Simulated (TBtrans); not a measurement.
# Nine atomic layers of Ge(001), Ge-terminated, between Au(100) leads: one junction, two ways to compute it

The conductance of nine atomic layers of Ge(001), Ge-terminated, between Au(100) leads, counted for one cell of the surface net, at zero bias, for electrons of each energy, on one geometry (PBE, SIESTA), by DZP basis; SZP basis. SZ, SZP and DZP are atomic-orbital bases of growing size. To fit on one net, parts of the stack are strained in the plane by up to 2.4 %. Spin–orbit coupling is left out. Both spins are treated alike.

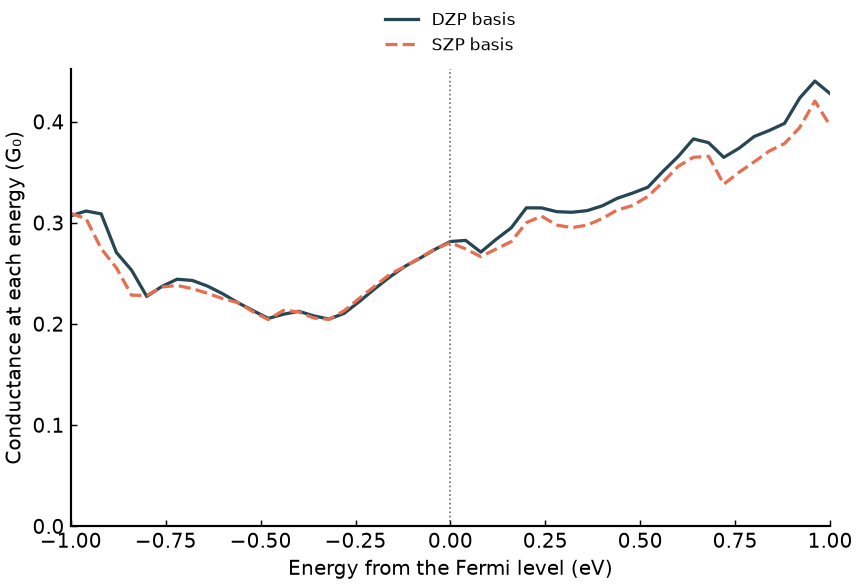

| run | conductance at the Fermi level (G₀ = 2e²/h) |
| --- | --- |
| DZP basis | 0.282 |
| SZP basis | 0.280 |

At the Fermi level the conductances lie within 1 % of each other. Over the whole window the curves differ from the first one by 0.01 (root mean square). The largest difference from the first one anywhere in the window is 0.034 G₀. PBE makes the gap of a semiconductor too small, which as a rule lets too much through.

Measured cost of this study's runs, whether or not they are used above (TBtrans, transmission, PBE, Ge9Au26, 35 atoms, k-mesh 6×6×2, transverse mesh 12×12), all on 4 MPI ranks of Arm Neoverse V1, shared host:

| basis | wall time |
| --- | --- |
| DZP | 6.2 min |
| SZP | 2.1 min |

Each time is that of one step. Some steps read the files of earlier runs, which need not all be listed here.
